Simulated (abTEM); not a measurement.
# Electron beams through BaHg along [001]

BaHg (space group Pm3̄m, No. 221); a = 4.227 Å. A parallel beam of 100 keV electrons enters along [001]; the intensities behind ever thicker crystals come from a multislice simulation (abTEM), averaged over 3 snapshots of vibrating atoms. Each diffracted beam stands for itself alone; its equivalents by symmetry are as strong.

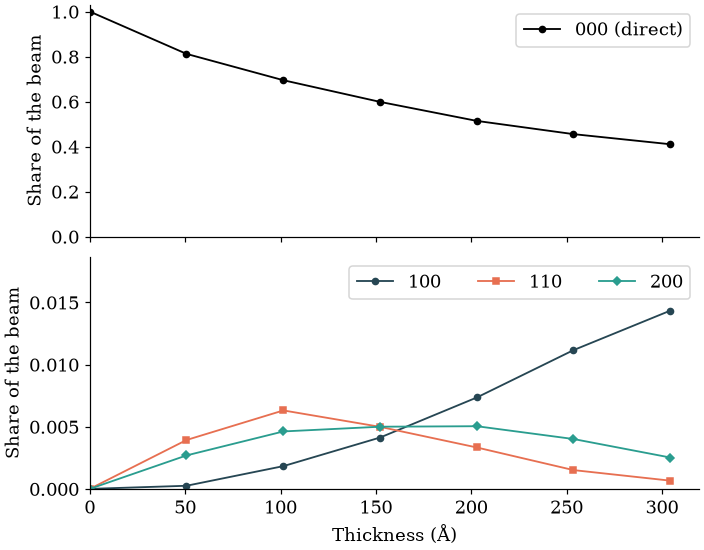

The direct beam weakens to 41 % at 304 Å without turning back within this range. The strongest diffracted beam, 100, reaches 1.4 % at 304 Å. The potential includes the change by bonding. With free atoms instead, the largest difference among the thicknesses shown is on 000 at 304 Å: 39.6 instead of 41.0 %. Whether BaHg takes this structure at room conditions isn't tested here.

The run (abTEM, diffraction pattern, BaHg) took 53 s on 1 thread of Arm Neoverse N1, shared host.
